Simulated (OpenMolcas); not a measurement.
## Excited-state calculation of C$_{2}$H$_{3}$Al

- system: C$_{2}$H$_{3}$Al (AlH2(CCH))
- method: CASPT2/ANO-RCC-VTZP, DKH2 (OpenMolcas 26.06)

The run did not end well. The geometry comes from this level: GFN2-xTB.

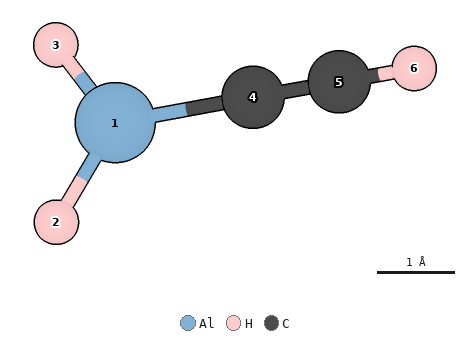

*The structure as given in the input (ball-and-stick view, seen at an oblique angle; atoms are numbered from 1 in the order of the input). Sticks mark near contacts.*

The input:
```
* C2H3Al CASPT2
&GATEWAY
BasisSet
Al.ANO-RCC-VTZP....
Al1 0.636700 1.104060 0.008270 angstrom
End of Basis
BasisSet
H.ANO-RCC-VTZP....
H2 2.184640 1.168380 0.055200 angstrom
H3 -0.074300 2.481620 -0.025410 angstrom
H6 -1.467290 -2.546290 -0.018410 angstrom
End of Basis
BasisSet
C.ANO-RCC-VTZP....
C4 -0.337220 -0.577860 -0.007010 angstrom
C5 -0.942540 -1.629920 -0.012640 angstrom
End of Basis
RICD
&SEWARD
Relativistic
R02E00
&RASSCF
FileOrb
$CurrDir/step2.RasOrb
Spin
1
Nactel
6 0 0
Inactive
11
Ras2
6
CIRoot
4 4 1
OrbListing
Nothing
OrbAppear
Compact
&CASPT2
Multistate
all
```

Run as:
```bash
export MOLCAS_MEM=2
pymolcas step6.inp > step6.log
```

The program's output:
```
--- Start Module: gateway ---

                                              &GATEWAY

                       available to each process: 2.0 MB of memory, 1 thread

---------------------------------------------------------------------------------------------
  Nr.	 Label		Type		Offset		Length	   Atime	  Address
---------------------------------------------------------------------------------------------
  1	FILETABL    	CHAR	-58672284947208	       26929           5	[0xaaaaab4b8060]
  2	DBSC        	CHAR	    -238785368	     1456001          58	[0xe00751c3c010]
---------------------------------------------------------------------------------------------
Maximal available memory for Molcas = 517070
 ?mma_allo_?D: error: out-of-memory
 label: Shells
  available (kB):          517
  required  (kB):          792

--- Stop Module: gateway /rc=-6 ---

.########################.
.# Non-zero return code #.
.########################.

    Timing: Wall=0.04 User=0.02 System=0.01
```

Outcome:

```tsv
quantity	value
outcome	ended with an error
hardware	1 thread of Arm Neoverse V2, 24 GiB of memory available, shared host
peak memory	0.084 GiB
```

Some settings of this run were drawn to be unusual or wrong (mem set to 2 (from default)). The run ended with an error.

Run time: the OpenMolcas run behind this (6 atoms in its input) lasted 0.22 s of wall time on one thread of Arm Neoverse V2. The machine was shared with other jobs.
